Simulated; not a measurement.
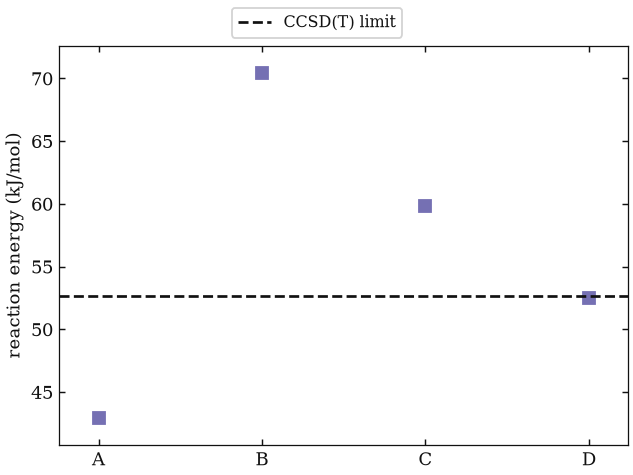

Electronic reaction energy of C₄H₉ClOSi (CC(C)(C)O[Si]Cl) [singlet] + GeBrCl ([Cl][Ge][Br]) [singlet] → SiBrCl (Cl[Si]Br) [singlet] + C₄H₉ClGeO (CC(C)(C)[O][Ge][Cl]) [singlet] (SMILES in brackets) at several levels (functionals in def2-TZVPP unless a basis is named), isolated molecules at PBE0-D4 triple-zeta geometries, minima by their frequencies, no zero-point or thermal terms. The line is frozen-core CCSD(T) at the basis limit (MP2 extrapolated from triple and quadruple zeta, plus CCSD(T) less MP2 in a smaller set). No dispersion term is added to revPBE. The distance of MP2/def2-SVP to the limit includes basis error.

The letters stand for B3LYP-D4, HF/def2-limit, MP2/def2-SVP and revPBE. Which is which?

A: MP2/def2-SVP (43.0 kJ/mol); B: HF/def2-limit (70.4 kJ/mol); C: B3LYP-D4 (59.8 kJ/mol); D: revPBE (52.5 kJ/mol).

Caveats: no scalar relativity up to krypton; outer-core shells are correlated without core-valence functions, which makes the correlated values less sure; one conformer of each flexible molecule.
